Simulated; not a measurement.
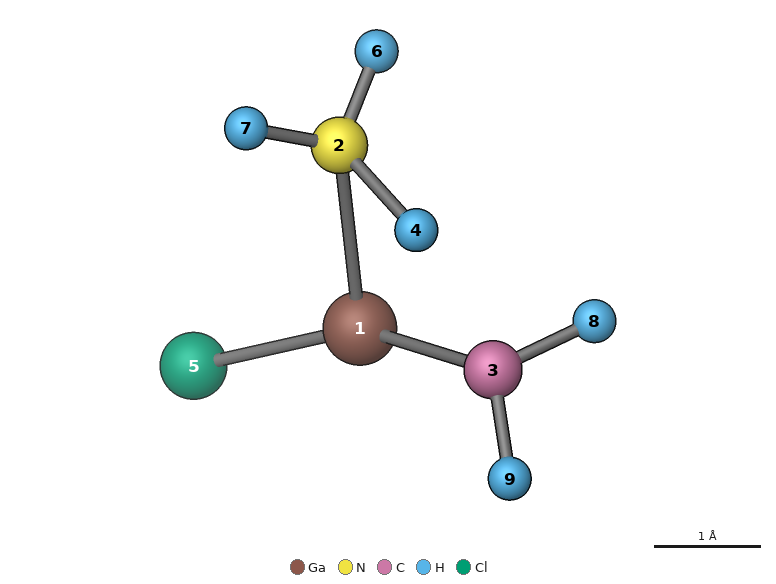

The view is orthographic, and the bar gives the scale. Computed geometry: PBE0-D4/def2-TZVP saddle-point search.

Reconstruct the coordinates (Å) as seen: x to the right, y up, z towards the viewer, origin at the mean of the atomic positions.

```xyz
9
CH5ClGaN
Ga  -0.31  -0.56  -0.85
N   -0.50   1.17   0.19
C    0.96  -0.96   0.51
H    0.23   0.37   0.84
Cl  -1.88  -0.92  -2.25
H   -0.15   2.06  -0.14
H   -1.38   1.33   0.66
H    1.92  -0.50   0.24
H    1.11  -1.99   0.82
```

Run time: a run of the calculation behind this (9 atoms in its input) took 22 s of wall time on 4 threads of Arm Neoverse N1. The host was shared with other jobs. The program was a development build.
